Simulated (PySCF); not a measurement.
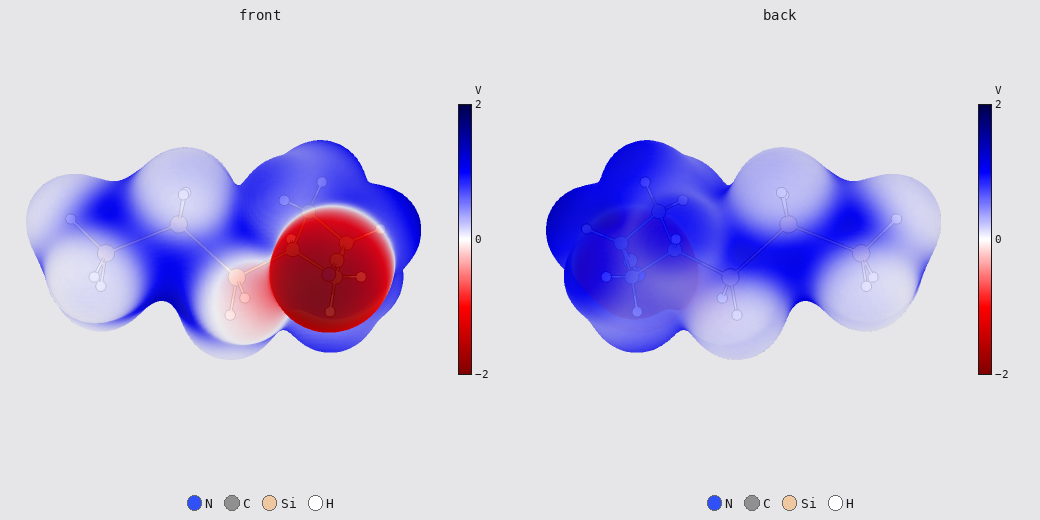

C$_{5}$H$_{13}$NSi$_{3}$. The molecular electrostatic potential painted on the density surface at 0.002 e/bohr³, seen from the front and from behind; the colour scale runs from red (negative) to blue (positive).

Geometry: GFN2-xTB.

Method: PBE0/pcSseg-1, SCF density, gas phase, non-relativistic in PySCF.

```xyz
22

N    -2.9582    0.9973    2.2321
C    -2.9231    0.4443    1.2309
C    -2.8535   -0.2463   -0.0238
C    -2.2807    0.6180   -1.1670
C    -0.9560   -0.1623   -1.0784
Si    0.4930    0.7977   -0.2879
Si    2.1820   -0.6637    0.3417
Si    4.2634    0.2827    0.6814
C    -1.6266   -1.1763   -0.1353
H    -3.8220   -0.7124   -0.2228
H    -2.2240    1.6850   -0.9547
H    -2.8176    0.4749   -2.1039
H    -0.6510   -0.6011   -2.0304
H     0.8970    1.7916   -1.2952
H    -0.0759    1.5563    0.8319
H     1.7682   -1.3875    1.5570
H     2.2805   -1.7466   -0.6554
H     4.2769    1.1501    1.8608
H     4.6624    1.1151   -0.4567
H     5.3363   -0.6947    0.8740
H    -1.8690   -2.1269   -0.6081
H    -1.1127   -1.3758    0.8046
```

Describe the electrostatic potential map.

The most negative region (about −1.9 V) lies over N1, the most positive (about +1.3 V) over Si6, Si7, Si8 and H10. N1 is a likely acceptor of a hydrogen bond.

Timing: the PBE0/pcSseg-1 NMR shielding run behind this (22 atoms in its input) took 3.8 min of wall time on one thread of Intel Xeon at 2.5 GHz, with a peak memory of 1.1 GiB. The host was shared with other jobs.
